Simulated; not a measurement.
# O on GdRh (110), part 2 of 4

The task, for GdRh: cut and relax a (110) slab, then compare the adsorption sites of O.

DFT PBE+U, scalar-relativistic, plane waves, PAW.

### 5 Relaxing the clean slab

File input.yaml:

```yaml
crystal:
  lattice:
    - [3.4743844568, 0.0, 0.0]
    - [0.0, 4.9135216197, 0.0]
    - [0.0, 0.0, 21.9135216197]
  atoms:
    - { symbol: Gd, position: [0.0, 0.5, 0.3878883617], spin: 7.79 }
    - { symbol: Rh, position: [0.5, 0.0, 0.3878883617], spin: -0.17 }
    - { symbol: Gd, position: [0.0, 0.0, 0.5], spin: 7.79 }
    - { symbol: Rh, position: [0.5, 0.5, 0.5], spin: -0.17 }
    - { symbol: Gd, position: [0.0, 0.5, 0.6121116383], spin: 7.79 }
    - { symbol: Rh, position: [0.5, 0.0, 0.6121116383], spin: -0.17 }
basis:
  ecutwfc: 420
kpoints:
  mp_grid: { grid: [8, 6, 1] }
hamiltonian:
  xc: pbe
  hubbard: { sites: [{ species: Gd, l: f, u_eff: 6.0 }] }
scf:
  occupations: { method: gaussian, width: 0.1 }
  lower_state_search: "off"
output:
  forces: true
  eigenvalues: true
  populations: true
magnetization:
  spin_polarized: true
relax:
  adjacent_minimum: "off"
  f_tol: 0.03
  max_steps: 70
  constraints: [{ sites: [0, 1] }]
efield:
  axis: 3
  dipole_correction: true
  ramp_width: 0.04
```

Run with:

```bash
dft run input.yaml --threads 4 --pin off --max-ram 10240MiB --backend cpu --events-out ev --progress --plain --runs-dir out
```

What it wrote:

```text
Warning: RAYON_NUM_THREADS=4 ignored (pool sized by the plan → 4); use --threads N
Gd: projections on atomic orbitals take those of the free atom [Kr 4d10] 4f7 5s2 5p6 5d1 6s2, of charge +0.00 (hamiltonian.pseudopotentials.projection_atoms); the dataset's partial waves leave at most 2.5e-4 of an orbital's norm unspanned inside its sphere
Rh: projections on atomic orbitals take those of the free atom [Ar 3d10] 4s2 4p6 4d8 5s1, of charge +0.00 (hamiltonian.pseudopotentials.projection_atoms); the dataset's partial waves leave at most 8.9e-6 of an orbital's norm unspanned inside its sphere
Engine: dft, aarch64-unknown-linux-gnu
Pseudopotentials: kind: paw
Pseudopotential: Gd, paw, valence charge 18, recommended cutoff 420 eV (normal), Gd.paw
Pseudopotential: Rh, paw, valence charge 17, recommended cutoff 420 eV (normal), Rh.paw
Functional definition: PBE
  parameter kappa = 0.804
  parameter beta = 0.06672455060314922
  exchange = pbe_x(kappa = kappa, mu = beta*pi^2/3)
  correlation = pbe_c(beta = beta)
Crystal: 6 atoms, lattice volume = 374.096 Å³
Basis set: ecut = 420 eV, 7315 PW (Γ), exchange–correlation on 48×72×300 points (8 copies of the dense FFT grid, shifted against one another)
Bands: 78, of which v1, the nominal top of the filled ones, is band 53 counted from 1 (52 counted from 0)
Symmetry: 4 space group operations
k-points: 20 of 48
Non-local potential: Gd, projectors of the file, l = 0: 3, l = 1: 2, l = 2: 2, l = 3: 3
Non-local potential: Rh, projectors of the file, l = 0: 3, l = 1: 2, l = 2: 2, l = 3: 1
PAW form: soft (Blöchl's): semilocal exchange-correlation on the pseudo side does not see the compensation charge
PAW one-centre angular grid: Gd, 590 points (default); XC on 64 Gauss nodes
PAW one-centre angular grid: Rh, 590 points (default); XC on 64 Gauss nodes
Initial density: superposition of atomic densities (neutral atoms: chi_scale 0, normalization atom)
Starting moments: Σ|m| = 23.88 μB on 6 of 6 sites
Initial wavefunctions: pseudopotential atomic-orbital guess
Functional: x = pbe(κ = 0.804, μ = 0.2195149727645171), c = pbe(β = 0.06672455060314922)
SCF iter   1: F=—  HF=-47201.664088 eV  |F-HF|=—  |Δ(HF+E_count)|=         —  Δρ=1.42e-1 (↑1.11e-1 ↓1.42e-1)  dr2=2.04e1  dr2_m=5.43e1  M=21.992 μB ∫|m|=23.525 μB  β_m=0.30  ethr=3.10e-3  p=0.000 e·Å  D=4.11e-14 V/Å  ΔV_dip=-0.00 eV  dr2_dipole=5.80e-8  V_vac-E_F(+/−)=6.76/6.76 eV  ⟨swp⟩=7.9  Hψ=13101  notcnv=0  defer=2
efield: sawtooth ramp at fractional position 0.9800 (placed from the atoms, in the widest stretch of the axis that holds none; the zero of the levels goes with the place), width 0.0400; the density the first Hamiltonian is built on has a dipole p = 0.000 e·Å; the dipole correction subtracts the counter field D = 4.11e-14 V/Å, which shifts the + side's vacuum level by -0.00 eV against the − side's; the planar-averaged density in the ramp window peaks in size at 5.4e-7 e/Å³
preconditioner: auto → none  [metal: Δε(μ)=0.019 eV  Ē_g=11.018 eV  σ=0.100 eV  W_gap=0.11  n_scr=58 (ndim 8)  ℏωp=16.6 eV  f_vac=0.576  D(μ)=5.49/eV (n_scr^D=24)  sad-step TF]
SCF iter   2: F=—  HF=-47204.002204 eV  |F-HF|=—  |Δ(HF+E_count)|=    2.34e0  Δρ=9.99e-2 (↑8.49e-2 ↓9.99e-2)  dr2=1.25e1  dr2_m=2.90e1  M=21.832 μB ∫|m|=23.347 μB  β_m=1.00  ethr=3.10e-3  p=-0.000 e·Å  D=-4.59e-8 V/Å  ΔV_dip=0.00 eV  dr2_dipole=3.70e-8  V_vac-E_F(+/−)=6.77/6.77 eV  ⟨swp⟩=3.2  Hψ=6134  notcnv=0  defer=307  κ⁻¹=1.0e0(r=1)
SCF iter   3: F=—  HF=-47199.631906 eV  |F-HF|=—  |Δ(HF+E_count)|=    4.37e0  Δρ=1.35e-2 (↑1.35e-2 ↓1.16e-2)  dr2=1.12e1  dr2_m=1.79e-1  M=21.636 μB ∫|m|=23.010 μB  β_m=0.30  ethr=3.10e-3  p=-0.001 e·Å  D=-3.47e-4 V/Å  ΔV_dip=0.01 eV  dr2_dipole=2.44e-4  V_vac-E_F(+/−)=4.21/4.20 eV  ⟨swp⟩=5.1  Hψ=8812  notcnv=0  defer=372  κ⁻¹=1.8e-2(r=2)
SCF iter   4: F=—  HF=-47203.074833 eV  |F-HF|=—  |Δ(HF+E_count)|=    3.44e0  Δρ=9.38e-3 (↑9.38e-3 ↓8.93e-3)  dr2=2.13e0  dr2_m=6.23e-2  M=21.506 μB ∫|m|=22.815 μB  β_m=0.30  ethr=3.10e-3  p=0.003 e·Å  D=1.69e-3 V/Å  ΔV_dip=-0.04 eV  dr2_dipole=7.56e-3  V_vac-E_F(+/−)=4.91/4.94 eV  ⟨swp⟩=3.5  Hψ=6275  notcnv=0  defer=404  κ⁻¹=1.1e-2(r=3)
SCF iter   5: F=—  HF=-47204.898948 eV  |F-HF|=—  |Δ(HF+E_count)|=    1.82e0  Δρ=4.73e-3 (↑4.73e-3 ↓4.31e-3)  dr2=7.51e-1  dr2_m=2.44e-2  M=21.501 μB ∫|m|=22.757 μB  β_m=0.30  ethr=2.03e-3  p=-0.019 e·Å  D=-9.38e-3 V/Å  ΔV_dip=0.21 eV  dr2_dipole=2.11e-1  V_vac-E_F(+/−)=4.80/4.59 eV  ⟨swp⟩=2.6  Hψ=4214  notcnv=0  defer=386  κ⁻¹=5.6e-3(r=4)
SCF iter   6: F=—  HF=-47205.987284 eV  |F-HF|=—  |Δ(HF+E_count)|=    1.09e0  Δρ=6.00e-3 (↑6.00e-3 ↓5.04e-3)  dr2=5.67e0  dr2_m=1.08e-2  M=21.511 μB ∫|m|=22.730 μB  β_m=0.30  ethr=7.15e-4  p=0.069 e·Å  D=3.33e-2 V/Å  ΔV_dip=-0.73 eV  dr2_dipole=2.43e0  V_vac-E_F(+/−)=4.16/4.89 eV  ⟨swp⟩=3.7  Hψ=4731  notcnv=0  defer=378  κ⁻¹=1.2e-3(r=5)
SCF iter   7: F=—  HF=-47206.214105 eV  |F-HF|=—  |Δ(HF+E_count)|=   2.27e-1  Δρ=2.08e-3 (↑1.73e-3 ↓2.08e-3)  dr2=6.13e-2  dr2_m=3.75e-3  M=21.499 μB ∫|m|=22.738 μB  β_m=0.30  ethr=7.15e-4  p=-0.000 e·Å  D=-9.64e-5 V/Å  ΔV_dip=0.00 eV  dr2_dipole=1.93e-4  V_vac-E_F(+/−)=3.94/3.94 eV  ⟨swp⟩=4.1  Hψ=6243  notcnv=0  defer=386  κ⁻¹=4.6e-4(r=6)
SCF iter   8: F=—  HF=-47206.434364 eV  |F-HF|=—  |Δ(HF+E_count)|=   2.20e-1  Δρ=1.49e-3 (↑1.49e-3 ↓1.05e-3)  dr2=1.48e-2  dr2_m=2.19e-3  M=21.487 μB ∫|m|=22.673 μB  β_m=1.20  ethr=5.83e-5  p=0.001 e·Å  D=3.64e-4 V/Å  ΔV_dip=-0.01 eV  dr2_dipole=4.28e-4  V_vac-E_F(+/−)=3.98/3.99 eV  ⟨swp⟩=2.1  Hψ=4488  notcnv=0  defer=388
Mixer restart at iter 8: flushing history
spin-set hold released at iteration 8 (site moments contracting): the magnetisation degrees of freedom join the quasi-Newton model from the next iteration; the mixer history was flushed
SCF iter   9: F=—  HF=-47206.548637 eV  |F-HF|=—  |Δ(HF+E_count)|=   1.14e-1  Δρ=1.36e-3 (↑1.36e-3 ↓1.20e-3)  dr2=2.12e-1  dr2_m=1.60e-4  M=21.483 μB ∫|m|=22.640 μB  β_m=1.20  ethr=1.41e-5  p=-0.012 e·Å  D=-5.74e-3 V/Å  ΔV_dip=0.13 eV  dr2_dipole=8.45e-2  V_vac-E_F(+/−)=4.00/3.87 eV  ⟨swp⟩=2.3  Hψ=5073  notcnv=0  defer=388  κ⁻¹=1.0e0(r=1)
SCF iter  10: F=—  HF=-47206.553613 eV  |F-HF|=—  |Δ(HF+E_count)|=   4.98e-3  Δρ=9.97e-4 (↑9.97e-4 ↓9.34e-4)  dr2=1.19e-1  dr2_m=1.12e-4  M=21.481 μB ∫|m|=22.632 μB  β_m=1.20  ethr=1.41e-5  p=0.009 e·Å  D=4.35e-3 V/Å  ΔV_dip=-0.10 eV  dr2_dipole=4.89e-2  V_vac-E_F(+/−)=3.89/3.99 eV  ⟨swp⟩=2.3  Hψ=3900  notcnv=0  defer=389  κ⁻¹=2.3e-2(r=2)
SCF iter  11: F=—  HF=-47206.576525 eV  |F-HF|=—  |Δ(HF+E_count)|=   2.29e-2  Δρ=5.78e-4 (↑5.78e-4 ↓5.03e-4)  dr2=6.83e-3  dr2_m=9.17e-5  M=21.477 μB ∫|m|=22.609 μB  β_m=1.20  ethr=1.41e-5  p=-0.001 e·Å  D=-2.94e-4 V/Å  ΔV_dip=0.01 eV  dr2_dipole=1.59e-4  V_vac-E_F(+/−)=3.95/3.95 eV  ⟨swp⟩=2.1  Hψ=3926  notcnv=0  defer=385  κ⁻¹=2.3e-3(r=3)
SCF iter  12: F=—  HF=-47206.609264 eV  |F-HF|=—  |Δ(HF+E_count)|=   3.27e-2  Δρ=5.32e-4 (↑5.32e-4 ↓4.62e-4)  dr2=6.63e-3  dr2_m=4.02e-5  M=21.478 μB ∫|m|=22.602 μB  β_m=1.20  ethr=6.51e-6  p=-0.000 e·Å  D=-1.94e-5 V/Å  ΔV_dip=0.00 eV  dr2_dipole=9.93e-7  V_vac-E_F(+/−)=3.91/3.91 eV  ⟨swp⟩=1.9  Hψ=4275  notcnv=0  defer=380  κ⁻¹=7.3e-4(r=4)
SCF iter  13: F=—  HF=-47206.644765 eV  |F-HF|=—  |Δ(HF+E_count)|=   3.55e-2  Δρ=2.35e-4 (↑2.22e-4 ↓2.35e-4)  dr2=8.07e-4  dr2_m=8.59e-6  M=21.477 μB ∫|m|=22.587 μB  β_m=1.20  ethr=6.31e-6  p=-0.000 e·Å  D=-3.57e-6 V/Å  ΔV_dip=0.00 eV  dr2_dipole=9.07e-8  V_vac-E_F(+/−)=3.89/3.89 eV  ⟨swp⟩=2.0  Hψ=4670  notcnv=0  defer=380  κ⁻¹=5.5e-4(r=5)
SCF iter  14: F=—  HF=-47206.657373 eV  |F-HF|=—  |Δ(HF+E_count)|=   1.26e-2  Δρ=1.06e-4 (↑9.74e-5 ↓1.06e-4)  dr2=1.82e-4  dr2_m=2.25e-6  M=21.476 μB ∫|m|=22.576 μB  β_m=1.20  ethr=7.69e-7  p=-0.000 e·Å  D=-6.62e-6 V/Å  ΔV_dip=0.00 eV  dr2_dipole=1.83e-8  V_vac-E_F(+/−)=3.87/3.87 eV  ⟨swp⟩=2.0  Hψ=5015  notcnv=0  defer=380  κ⁻¹=1.6e-4(r=6)
SCF iter  15: F=—  HF=-47206.659945 eV  |F-HF|=—  |Δ(HF+E_count)|=   2.57e-3  Δρ=5.53e-5 (↑4.52e-5 ↓5.53e-5)  dr2=1.83e-5  dr2_m=4.22e-7  M=21.476 μB ∫|m|=22.573 μB  β_m=1.20  ethr=1.74e-7  p=-0.000 e·Å  D=-8.87e-6 V/Å  ΔV_dip=0.00 eV  dr2_dipole=7.09e-9  V_vac-E_F(+/−)=3.86/3.86 eV  ⟨swp⟩=2.0  Hψ=4534  notcnv=0  defer=380  κ⁻¹=1.1e-5(r=7)
SCF iter  16: F=—  HF=-47206.660116 eV  |F-HF|=—  |Δ(HF+E_count)|=   1.71e-4  Δρ=2.48e-5 (↑2.48e-5 ↓2.19e-5)  dr2=3.24e-6  dr2_m=2.29e-7  M=21.476 μB ∫|m|=22.572 μB  β_m=1.20  ethr=1.74e-8  p=0.000 e·Å  D=1.01e-5 V/Å  ΔV_dip=-0.00 eV  dr2_dipole=2.72e-9  V_vac-E_F(+/−)=3.85/3.85 eV  ⟨swp⟩=14.5  Hψ=17779  notcnv=0  κ⁻¹=1.7e-6(r=8)
SCF iter  17: F=-47206.660116 eV  HF=-47206.660116 eV  |F-HF|=3.00e-7  |Δ(HF+E_count)|=   2.99e-7  Δρ=1.14e-5 (↑1.14e-5 ↓9.87e-6)  dr2=1.41e-6  dr2_m=4.72e-8  M=21.476 μB ∫|m|=22.570 μB  ethr=3.08e-9  p=-0.000 e·Å  D=-1.95e-5 V/Å  ΔV_dip=0.00 eV  dr2_dipole=2.35e-8  V_vac-E_F(+/−)=3.85/3.85 eV  ⟨swp⟩=4.0  Hψ=10138  notcnv=0
SCF 1 converged in 17 iterations: F = -47206.660116 eV  dr2 = 1.41e-6
relax step   1: F+E_penalty+E_count = -47206.66011583 eV  Δ(F+E_penalty+E_count) = +0.000e0 eV  max|allowed force component| = 7.669e-1 eV/Å  Δτ_max = 0.0000 Å  (17 SCF iters, dr2 threshold 2.25e-5 eV, accepted)
[... 17 lines left out ...]
relax step   2: F+E_penalty+E_count = -47206.76361398 eV  Δ(F+E_penalty+E_count) = -1.035e-1 eV  max|allowed force component| = 1.492e-1 eV/Å  Δτ_max = 0.1949 Å  (10 SCF iters, dr2 threshold 3.68e-5 eV, accepted)
[... 19 lines left out ...]
relax step   3: F+E_penalty+E_count = -47206.77266164 eV  Δ(F+E_penalty+E_count) = -9.048e-3 eV  max|allowed force component| = 5.806e-2 eV/Å  Δτ_max = 0.1007 Å  (15 SCF iters, dr2 threshold 1.39e-6 eV, accepted)
[... 15 lines left out ...]
relax step   4: F+E_penalty+E_count = -47206.77374470 eV  Δ(F+E_penalty+E_count) = -1.083e-3 eV  max|allowed force component| = 1.180e-2 eV/Å  Δτ_max = 0.0222 Å  (12 SCF iters, accepted)
SCF converged after 12 iterations
Stability not checked: this state was not tested for a lower state beside it, because the mixer in use, unlike msr1, does not test its closes by its own steps (another_mixer; see scf.mixing.algorithm and scf.lower_state_search)
Magnetization: 21.4813 μB (63.2406 up, 41.7594 down)
Absolute magnetization: 22.5230 μB (∫|ρ↑−ρ↓|, with the PAW one-centre terms)
Spin contamination: 0.1230 ħ² per cell (⟨S²⟩ above its minimum at these occupations)
Per-site moments (μB) at R_I (Å): [(7.119207463166957, 1.2355219026427895), (-0.17037242970111838, 1.2146110361482603), (7.048397196038186, 1.176701713507655), (-0.15632055318849533, 1.2355219026427895), (7.13712289327138, 1.246618273252623), (-0.17395316125672225, 1.176701713507655)]
Free energy (F): -47206.773745 eV
Harris-Foulkes:  -47206.773745 eV  (|F-HF|=1.84e-8)
Internal energy: -47206.759347 eV  (E = F + TS)
E sigma→0 (E₀):  -47206.766546 eV
Entropy (-TS):   -0.014397 eV (-2.400 meV/atom)
Fermi energy:    3.294723 eV
Dipole field:    D = 0.017357 V/Å  (p = 0.035883 e·Å, saw-weighted, corrected)
Work function:   Φ+ = 3.5056 eV   Φ− = 3.8860 eV
Levels:          The Fermi level and band energies are counted from a zero that moves with the ramp; work functions are not
--- Per-component energies (eV) ---
  E_band       = -1819.718067
  E_kinetic    = 2935.757345
  E_local      = -111090.200577  (includes V_loc(G=0)·N_el)
  E_nonlocal   = 1932.508642
  E_hartree    = 53593.000425
  E_xc         = -1365.358340
  E_vxc        = -1593.637786  (∫ρ·V_xc dr)
  E_hubbard    = 0.291183  (on-site DFT+U / exact-exchange correction)
  E_vhub       = -62.651993  (the Hubbard potential's part of the band-sum identity)
  E_paw        = -30109.264977  (= ΣΔE_a)
  E_vpaw       = -1127.584647  (= ΣTr[D̂ρ^β])
  E_aug_tail   = 0.002651  (compensation charges beyond the density's cutoff)
  E_efield     = 0.000311  (sawtooth field / dipole correction)
  E_vefield    = 0.108305  (∫n·V_field dr)
  E_ewald      = 36896.503990
  E_smearing   = -0.014397  (= −TS)
  E_closure    = -0.000000  (closes the sum)
  Σ components = -47206.773745   (vs F -47206.773745, Δ=0.00e0)
--- Forces (eV/Å), atoms counted from 1 ---
  atom   1  Gd     0.00000000    -0.00000000    -0.53882324
  atom   2  Rh    -0.00000000     0.00000000     0.53052956
  atom   3  Gd    -0.00000000    -0.00000000     0.00307733
  atom   4  Rh    -0.00000000     0.00000000     0.01180475
  atom   5  Gd     0.00000000    -0.00000000    -0.00533165
  atom   6  Rh     0.00000000    -0.00000000    -0.00158100
  max |Σ_I F_I| component: 3.24e-4 eV/Å
--- Band table (eV; the first three rows and the last of 40) ---
  k-point 0 ↑: bands = ["-74.4679", "-74.0806", "-74.0288", "-42.4424", "-42.3989", "-42.3403", "-42.2738", "-42.1918", "-42.0803", "-42.0568", "-42.0226", "-41.9575", "-41.9301", "-41.8535", "-41.2227", "-19.7617", "-19.6883", "-19.5796", "-19.5271", "-19.3846", "-19.3245", "-18.6879", "-18.6863", "-18.4161", "-5.0400", "-4.9953", "-4.9804", "-4.9758", "-4.9589", "-4.9583", "-4.9573", "-4.9154", "-4.9087", "-4.8976", "-4.8912", "-4.8778", "-4.8765", "-4.8321", "-3.9599", "-3.9569", "-3.9253", "-3.9174", "-3.9029", "-3.8998", "-3.8721", "-1.8727", "-0.6060", "-0.3513", "-0.0470", "0.0182", "0.0721", "0.5314", "1.0181", "1.2590", "1.4065", "1.5307", "1.8697", "1.9890", "2.1531", "2.1657", "2.4805", "2.6136", "2.8042", "4.2465", "4.4769", "4.6563", "4.8731", "5.0680", "5.2431", "5.4437", "5.8331", "6.5165", "6.5732", "6.6403", "6.7368", "7.1117", "7.2284", "7.6004"]
[... 3 lines left out ...]
Occupation matrices written to <dir>
--- Relaxed structure (4 steps of the walk, 4 accepted, 0 SCFs on fresh bases) ---
  F+E_penalty+E_count = -47206.77374470 eV   max|allowed force component| = 1.180e-2 eV/Å
  atoms:
    - { symbol: Gd, position: [0.0, 0.5, 0.3878883617] }
    - { symbol: Rh, position: [0.49999999999999994, 0.0, 0.3878883617] }
    - { symbol: Gd, position: [1.2670243102848979e-18, -6.03871530487485e-34, 0.4963811514305482] }
    - { symbol: Rh, position: [0.49999999999999994, 0.5, 0.4992333975592788] }
    - { symbol: Gd, position: [-1.3944026697367933e-19, 0.5, 0.6125099046999148] }
    - { symbol: Rh, position: [0.49999999999999994, -2.0786409477429252e-33, 0.5996343802698737] }
--- Löwdin populations: 6 sites ---
  site symbol       q [e]    m [muB]
     0     Gd     17.6479     7.3624
     1     Rh     17.2371    -0.1820
     2     Gd     17.8918     7.2374
     3     Rh     17.0904    -0.1799
     4     Gd     17.6488     7.3950
     5     Rh     17.2243    -0.1851
  spilling = 0.002474 (of n_electrons = 105.000000)
```

Wall time 3.1 min (4 threads of Arm Neoverse V1, shared host); peak memory 1.6 GiB.

Step by step:

```
step  energy from step 1 (eV/cell)  largest force component (eV/Å)
   1                        0.0000                          0.7669
   2                       -0.1035                          0.1492
   3                       -0.1125                          0.0581
   4                       -0.1136                          0.0118
```

Step 1 is the start.

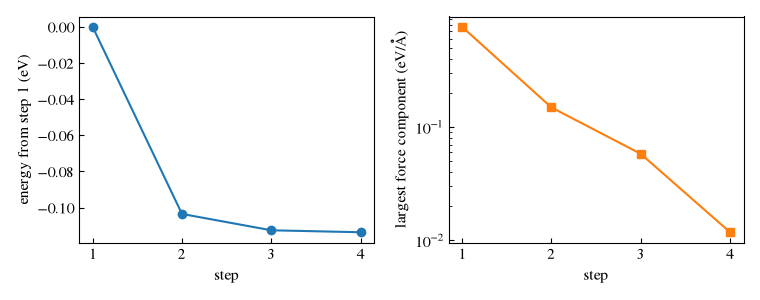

Energy and largest force along the relaxation.

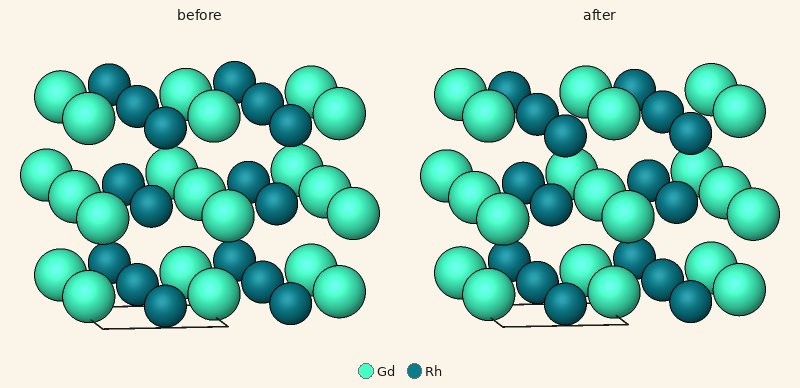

Before and after, at one scale.

The cell repeats along c, and a dipole correction in the vacuum removes the field between the copies.

Atoms 1, 2, counted from 1, stay fixed.

This gives work function 3.51 eV (top face), 3.89 eV (bottom face); dipole along +c 0.036 e·Å per cell.

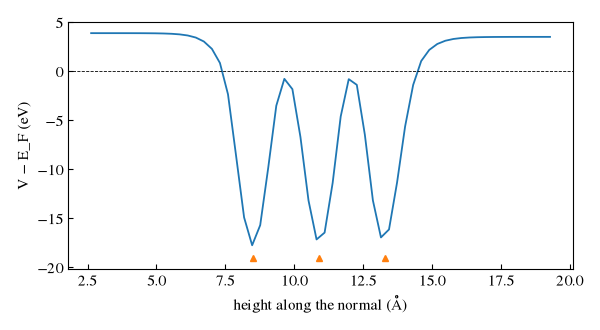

Plane-averaged electrostatic potential energy of an electron across the slab, counted from the Fermi level; triangles mark the atomic planes. The flat parts are the vacuum levels.

Per atom:

```csv
atom,moment in the atom's sphere (μB),Löwdin electrons
Gd1,7.12,17.65
Rh2,-0.17,17.24
Gd3,7.05,17.89
Rh4,-0.16,17.09
Gd5,7.14,17.65
Rh6,-0.17,17.22
```

The Löwdin counts miss 0.26 of the 105 electrons, which the atomic orbitals do not span, so they are no charges.

(Continued in part 3 of 4.)
